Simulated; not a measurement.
# Cl on Mo(100): the work function

The potential energy of an electron, averaged over planes parallel to the surface, for a clean slab of Mo(100) and one with Cl on its upper face (RPBE). Zero is each slab's Fermi level.

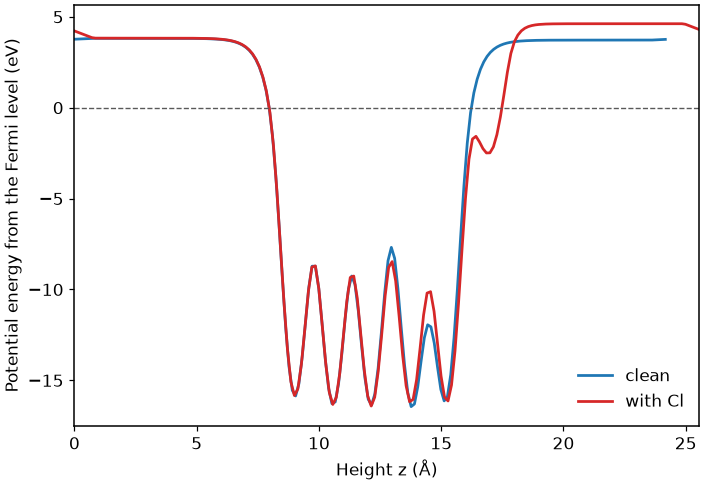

There is one Cl atom to 19.8 Å² of surface. Cl raises the work function of the covered face from 3.71 to 4.62 eV; the bare lower face of the same slab stays at 3.82 eV. A rise means that the layer carries a dipole with its negative end outwards, of 0.10 e Å for each adsorbate. The slopes at the cell's edges are the counter-step of the dipole correction.

Unless a measurement is named, the values are calculated.

What the underlying runs cost (RPBE, cutoff 420 eV), all on 4 threads of Arm Neoverse V1, shared host:

| run | formula | atoms | k-mesh | wall time |
| --- | --- | --- | --- | --- |
| relaxation of atoms | Mo | 5 | 10×10×1 | 26 s |
| relaxation of atoms and DOS | Mo10Cl | 22 | 5×5×1 | 4.2 min |
